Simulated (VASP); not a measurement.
# WSSe monolayer: G0W0 gap of a sheet against vacuum, part 2 of 5

How does the G0W0 gap of a single sheet of WSSe monolayer depend on the vacuum between its repeats?

VASP 6.6.1, plane waves and PAW; the level of theory is named at each step.

So far. Step 2 (Relaxation): At PBE, with these data sets, the largest force is down to 0.0018 eV/Å.

## Step 3: Ground state

This step: PBE, no spin polarisation; plane waves and PAW (W_sv_GW, S_GW, Se_GW) (VASP 6.6.1).

The orbitals come from a self-consistent PBE run with a tight EDIFF and a narrow smearing. KPOINTS_OPT adds the bands along a path, which shows whether the mesh holds the band edges.

File INCAR:

```
SYSTEM = WSeS
PREC = Accurate
ENCUT = 340
EDIFF = 1E-08
NELM = 100
ISMEAR = 0
SIGMA = 0.01
LREAL = .FALSE.
ALGO = Normal
GGA = PE
NBANDS = 19
LASPH = .TRUE.
LORBIT = 11
LWAVE = .TRUE.
LCHARG = .FALSE.
KPAR = 8
```

File POSCAR:

```
WSeS
1.0
    3.2525000000      0.0000000000      0.0000000000
   -1.6262500000      2.8167476258      0.0000000000
    0.0000000000      0.0000000000     11.0000000000
W S Se
1 1 1
Direct
    0.3333333333      0.6666666667      0.5053739765
    0.6666666667      0.3333333333      0.6447587873
    0.6666666667      0.3333333333      0.3498672362
```

File KPOINTS:

```
Automatic mesh
0
Gamma
9 9 1
0 0 0
```

File KPOINTS_OPT:

```
Line mode
12
Line-mode
Reciprocal
  0.00000000   0.00000000   0.00000000 GAMMA
  0.50000000   0.00000000   0.00000000 M

  0.50000000   0.00000000   0.00000000 M
  0.33333333   0.33333333   0.00000000 K

  0.33333333   0.33333333   0.00000000 K
  0.00000000   0.00000000   0.00000000 GAMMA

  0.00000000   0.00000000   0.00000000 GAMMA
  0.00000000   0.00000000   0.50000000 A

  0.00000000   0.00000000   0.50000000 A
  0.50000000   0.00000000   0.50000000 L

  0.50000000   0.00000000   0.50000000 L
  0.33333333   0.33333333   0.50000000 H

  0.33333333   0.33333333   0.50000000 H
  0.00000000   0.00000000   0.50000000 A

  0.50000000   0.00000000   0.50000000 L
  0.50000000   0.00000000   0.00000000 M

  0.33333333   0.33333333   0.00000000 K
  0.33333333   0.33333333   0.50000000 H
```

PAW data sets: W_sv_GW, S_GW and Se_GW (PBE family, release 64).

Command:

```console
mpirun -np 8 vasp_std
```

What it wrote:

```text
[banner, memory and clock lines left out]
running    8 mpi-ranks, on    1 nodes
 distrk:  each k-point on    1 cores,    8 groups
 distr:  one band on    1 cores,    1 groups

 POSCAR found type information on POSCAR W S Se
 POSCAR found :  3 types and       3 ions
 [... a notice as in an earlier step ...]

 LDA part: xc-table for (Slater+PW92), standard interpolation
 POSCAR, INCAR and KPOINTS ok, starting setup
 FFT: planning ... GRIDC
 FFT: planning ... GRID_SOFT
 FFT: planning ... GRID
 WAVECAR not read
 entering main loop
       N       E                     dE             d eps       ncg     rms          rms(c)
DAV:   1     0.161755871754E+03    0.16176E+03   -0.11725E+04   568   0.854E+02
DAV:   2    -0.174853296123E+02   -0.17924E+03   -0.17760E+03   656   0.252E+02
DAV:   3    -0.270604175237E+02   -0.95751E+01   -0.95283E+01   645   0.621E+01
DAV:   4    -0.272155330534E+02   -0.15512E+00   -0.15484E+00   727   0.714E+00
DAV:   5    -0.272168647065E+02   -0.13317E-02   -0.13316E-02   633   0.523E-01    0.710E+01
DAV:   6    -0.249637421805E+02    0.22531E+01   -0.14329E+01   512   0.177E+01    0.701E+01
DAV:   7    -0.247117893495E+02    0.25195E+00   -0.19754E+00   541   0.693E+00    0.284E+01
DAV:   8    -0.246742378081E+02    0.37552E-01   -0.20371E-01   570   0.260E+00    0.862E+00
DAV:   9    -0.246698903416E+02    0.43475E-02   -0.16365E-02   618   0.777E-01    0.584E-01
DAV:  10    -0.246686057587E+02    0.12846E-02   -0.47264E-03   597   0.411E-01    0.805E-02
DAV:  11    -0.246682729307E+02    0.33283E-03   -0.61934E-04   598   0.126E-01    0.187E-01
DAV:  12    -0.246681475182E+02    0.12541E-03   -0.53052E-04   583   0.929E-02    0.376E-02
DAV:  13    -0.246683213505E+02   -0.17383E-03   -0.29778E-04   543   0.772E-02    0.391E-02
DAV:  14    -0.246683852988E+02   -0.63948E-04   -0.56966E-05   520   0.407E-02    0.404E-02
DAV:  15    -0.246683916902E+02   -0.63914E-05   -0.78983E-06   531   0.168E-02    0.858E-03
DAV:  16    -0.246683939793E+02   -0.22891E-05   -0.13646E-06   551   0.616E-03    0.224E-03
DAV:  17    -0.246683951158E+02   -0.11365E-05   -0.33292E-07   585   0.266E-03    0.327E-03
DAV:  18    -0.246683951564E+02   -0.40624E-07   -0.54174E-08   529   0.130E-03    0.900E-04
DAV:  19    -0.246683951584E+02   -0.20204E-08   -0.11062E-08   425   0.562E-04
   1 F= -.24668395E+02 E0= -.24668395E+02  d E =-.146217E-15
 Start KPOINTS_OPT (optional k-point list driver)
k-point batch [1-12\108]
       N       E                     dE             ncg
DAV:   1    -0.285447034896E+04   -0.72200E+04      592
DAV:   2    -0.505674923263E+04   -0.22023E+04      692
DAV:   3    -0.519352027802E+04   -0.13677E+03      629
DAV:   4    -0.519630584450E+04   -0.27856E+01      644
DAV:   5    -0.519636520771E+04   -0.59363E-01      612
DAV:   6    -0.519636761765E+04   -0.24099E-02      676
DAV:   7    -0.519636777274E+04   -0.15509E-03      631
DAV:   8    -0.519636778591E+04   -0.13165E-04      644
DAV:   9    -0.519636778595E+04   -0.43642E-07      541
DAV:  10    -0.519636778595E+04    0.14643E-09      460
[...]
k-point batch [97-108\108]
       N       E                     dE             ncg
DAV:   1    -0.339333647855E+04   -0.13745E+05      616
DAV:   2    -0.518237958102E+04   -0.17890E+04      760
DAV:   3    -0.526202228448E+04   -0.79643E+02      600
DAV:   4    -0.526364877058E+04   -0.16265E+01      627
DAV:   5    -0.526368429340E+04   -0.35523E-01      589
DAV:   6    -0.526368582932E+04   -0.15359E-02      671
DAV:   7    -0.526368583388E+04   -0.45671E-05      597
DAV:   8    -0.526368583395E+04   -0.63706E-07      645
DAV:   9    -0.526368583395E+04    0.77671E-09      490
 writing wavefunctions
```

It took 32 s on 8 MPI ranks of AMD EPYC 7R43, shared host; peak memory 1.4 GiB.

Parts of OUTCAR (step 3):

```text
The static configuration has the point symmetry C_3v.

 Found     12 irreducible k-points:

   k-points           NKPTS =     12   k-points in BZ     NKDIM =     12   number of bands    NBANDS=     19

   dimension x,y,z NGX =    20 NGY =   20 NGZ =   70
   dimension x,y,z NGXF=    40 NGYF=   40 NGZF=  140

   ENCUT  =  340.0 eV  24.99 Ry    5.00 a.u.   4.89  4.89 16.54*2*pi/ulx,y,z

   NELECT =      26.0000    total number of electrons

 E-fermi :   1.4841

 k-point     1 :       0.0000    0.0000    0.0000
  band No.  band energies     occupation
    ...
      9      -1.2722      2.00000
     10      -0.7489      2.00000
     11       0.1518      2.00000
     12       0.1518      2.00000
     13       1.3714      2.00000
     14       4.3330      0.00000
     15       4.3330      0.00000
     16       4.5842      0.00000
     17       4.5842      0.00000
     18       5.7559      0.00000
    ...

 k-point     2 :       0.1111    0.0000    0.0000
  band No.  band energies     occupation
    ...
      9      -1.1413      2.00000
     10      -1.0737      2.00000
     11      -0.0891      2.00000
     12       0.1380      2.00000
     13       1.2770      2.00000
     14       3.9542      0.00000
     15       4.1725      0.00000
     16       4.3361      0.00000
     17       4.7034      0.00000
     18       6.2102      0.00000
    ...

  Total       -0.5199459     -0.5199459     -0.3521728     -0.0000000      0.0000000      0.0000000
  in kB       -8.2662940     -8.2662940     -5.5989740     -0.0000000      0.0000000      0.0000000
  external PRESSURE =      -7.3771873 kB  Pullay stress =       0.0000000 kB

  energy-cutoff  :      340.00
  volume of cell :      100.78
      direct lattice vectors                 reciprocal lattice vectors
     3.252500000  0.000000000  0.000000000     0.307455803  0.177509691  0.000000000
    -1.626250000  2.816747626  0.000000000     0.000000000  0.355019382  0.000000000
     0.000000000  0.000000000 11.000000000     0.000000000  0.000000000  0.090909091

 POSITION                                       TOTAL-FORCE (eV/Angst)
 -----------------------------------------------------------------------------------
     -0.00000      1.87783      5.55911         0.000000     -0.000000     -0.009660
      1.62625      0.93892      7.09235        -0.000000     -0.000000      0.084090
      1.62625      0.93892      3.84854        -0.000000      0.000000     -0.074430
 -----------------------------------------------------------------------------------
    total drift:                                0.000001     -0.000000     -0.000594

  FREE ENERGIE OF THE ION-ELECTRON SYSTEM (eV)
  ---------------------------------------------------
  free  energy   TOTEN  =       -24.6683951584 eV

  energy  without entropy=      -24.6683951584  energy(sigma->0) =      -24.66839516

 total charge
# of ion       s       p       d       f       tot
--------------------------------------------------
    1        3.015   6.020   3.036   0.053  12.123
    2        1.345   2.320   0.075   0.000   3.740
    3        1.467   2.310   0.068   0.000   3.845
--------------------------------------------------
tot          5.827  10.650   3.179   0.053  19.708

[... 2 parts as in an earlier step ...]

[... 7 further parts left out ...]
```

Numbers from this step:

```yaml
free_energy_toten: -24.67 eV
fermi_energy: 1.484 eV
least_gap_on_mesh_and_path: 1.686 eV
least_direct_gap_on_mesh_and_path: 1.686 eV
```

The highest empty bands on the path are converged less tightly, to about 0.1 eV. Electronic bands along the path, in eV, zero at the valence-band top; v1 is the highest filled band, c1 the lowest empty one:

```csv
point,v4,v3,v2,v1,c1,c2,c3,c4
Γ,-2.18,-1.28,-1.28,-0.06,2.90,2.90,3.15,3.15
M,-3.21,-2.10,-1.03,-0.90,2.61,2.96,3.83,4.56
K,-3.78,-3.23,-2.30,0.00,1.69,3.12,3.75,5.18
Γ,-2.18,-1.28,-1.28,-0.06,2.90,2.90,3.15,3.15
A,-2.19,-1.28,-1.28,-0.05,2.90,2.90,3.15,3.15
L,-3.21,-2.10,-1.03,-0.90,2.61,2.96,3.82,4.56
H,-3.78,-3.23,-2.30,0.00,1.69,3.12,3.76,5.18
A,-2.19,-1.28,-1.28,-0.05,2.90,2.90,3.15,3.15
jump to L,-3.21,-2.10,-1.03,-0.90,2.61,2.96,3.82,4.56
M,-3.21,-2.10,-1.03,-0.90,2.61,2.96,3.83,4.56
jump to K,-3.78,-3.23,-2.30,0.00,1.69,3.12,3.75,5.18
H,-3.78,-3.23,-2.30,0.00,1.69,3.12,3.76,5.18
```

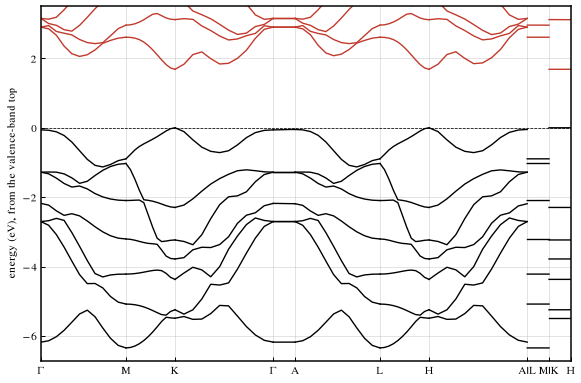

Electronic bands along the path; lines of filled and empty bands in two colours.

The cell has a gap of 1.69 eV on mesh and path. Spin-orbit coupling is left out, which can shift or reorder these edges. Forces of up to 0.084 eV/Å remain in these settings.

## Step 4: Empty bands, box 11 Å

The next step needs empty bands that the ground-state run didn't converge, so the Hamiltonian is diagonalised exactly for NBANDS bands, in a single step. LOPTICS writes the k-derivatives of the orbitals (WAVEDER), which give the long-wavelength limit of the screening.

File INCAR:

```
SYSTEM = WSeS
PREC = Accurate
ENCUT = 340
ISMEAR = 0
SIGMA = 0.01
LREAL = .FALSE.
GGA = PE
NBANDS = 200
LASPH = .TRUE.
ALGO = Exact
NELM = 1
LWAVE = .TRUE.
LCHARG = .FALSE.
LOPTICS = .TRUE.
NEDOS = 1000
CSHIFT = 0.1
```

POSCAR is that of step 3.

KPOINTS is that of step 3.

Command:

```console
mpirun -np 8 vasp_std
```

What it wrote:

```text
[banner, memory and clock lines left out]
running    8 mpi-ranks, on    1 nodes
 distrk:  each k-point on    8 cores,    1 groups
 distr:  one band on    1 cores,    8 groups

 POSCAR found type information on POSCAR W S Se
 POSCAR found :  3 types and       3 ions
 [... a notice as in an earlier step ...]

 LDA part: xc-table for (Slater+PW92), standard interpolation
 found WAVECAR, reading the header
  number of bands has changed, file:    19 present:   200
  trying to continue reading WAVECAR, but it might fail
 POSCAR, INCAR and KPOINTS ok, starting setup
 FFT: planning ... GRIDC
 FFT: planning ... GRID_SOFT
 FFT: planning ... GRID
 reading WAVECAR
 random initialization beyond band           19
 the WAVECAR file was read successfully
 initial charge from wavefunction
 entering main loop
       N       E                     dE             d eps       ncg     rms          rms(c)
DIA:   1    -0.246683951639E+02   -0.24668E+02    0.00000E+00     0   0.000E+00
   1 F= -.24668395E+02 E0= -.24668395E+02  d E =-.109683E-11
 writing wavefunctions
 optical routines
 imaginary and real dielectric function
 recalculating local potential from charge density
 direction            1
 direction            2
 direction            3
```

Elapsed: 30 s, on 8 MPI ranks; peak memory 1.4 GiB.

Parts of OUTCAR (step 4):

```text
The static configuration has the point symmetry C_3v.

 Found     12 irreducible k-points:

   k-points           NKPTS =     12   k-points in BZ     NKDIM =     12   number of bands    NBANDS=    200

   NELECT =      26.0000    total number of electrons

 E-fermi :   1.4749

 k-point     1 :       0.0000    0.0000    0.0000
  band No.  band energies     occupation
    ...
      9      -1.2722      2.00000
     10      -0.7489      2.00000
     11       0.1519      2.00000
     12       0.1519      2.00000
     13       1.3714      2.00000
     14       4.3330      0.00000
     15       4.3330      0.00000
     16       4.5843      0.00000
     17       4.5843      0.00000
     18       5.7557      0.00000
    ...

 k-point     2 :       0.1111    0.0000    0.0000
  band No.  band energies     occupation
    ...
      9      -1.1413      2.00000
     10      -1.0737      2.00000
     11      -0.0890      2.00000
     12       0.1380      2.00000
     13       1.2770      2.00000
     14       3.9542      0.00000
     15       4.1725      0.00000
     16       4.3361      0.00000
     17       4.7034      0.00000
     18       6.2099      0.00000
    ...

  Total       -0.5202968     -0.5202968     -0.3540290     -0.0000000      0.0000000      0.0000000
  in kB       -8.2718715     -8.2718715     -5.6284844     -0.0000000      0.0000000      0.0000000
  external PRESSURE =      -7.3907425 kB  Pullay stress =       0.0000000 kB

 POSITION                                       TOTAL-FORCE (eV/Angst)
 -----------------------------------------------------------------------------------
     -0.00000      1.87783      5.55911        -0.000000      0.000000     -0.009649
      1.62625      0.93892      7.09235         0.000000     -0.000000      0.084154
      1.62625      0.93892      3.84854        -0.000000     -0.000000     -0.074506
 -----------------------------------------------------------------------------------
    total drift:                                0.000001     -0.000000     -0.000520

  FREE ENERGIE OF THE ION-ELECTRON SYSTEM (eV)
  ---------------------------------------------------
  free  energy   TOTEN  =       -24.6683951639 eV

  energy  without entropy=      -24.6683951639  energy(sigma->0) =      -24.66839516

 plasma frequency squared (from intraband transitions) (eV^2)
  --------------------------------------------------------------------------------------
       0.000       0.000       0.000
       0.000       0.000       0.000
       0.000       0.000       0.000

[... 7 parts as in an earlier step ...]

[... 5 further parts left out ...]
```

WAVECAR now holds 200 bands for 26 electrons.

[end of part 2 of 5]

[Lines on the potential files, build, host, timing and source positions are cut from VASP's logs without a mark.]

[Logs are printed without paths, hosts, clocks, repeated set-up lines and the standing remarks that a program may print on its own settings, such as how far it seeks lower states.]

[Hosts, paths, dates, database ids (printed as entryN), source tags and the programs' standing remarks are cut or masked in the printed files.]

[Pressures printed for these runs are not shown converged in the cutoff: they can be off by several GPa and have the wrong sign.]

[In band tables of VASP the shares of atoms and orbitals are scaled to a sum of 1 inside the atoms' spheres.]
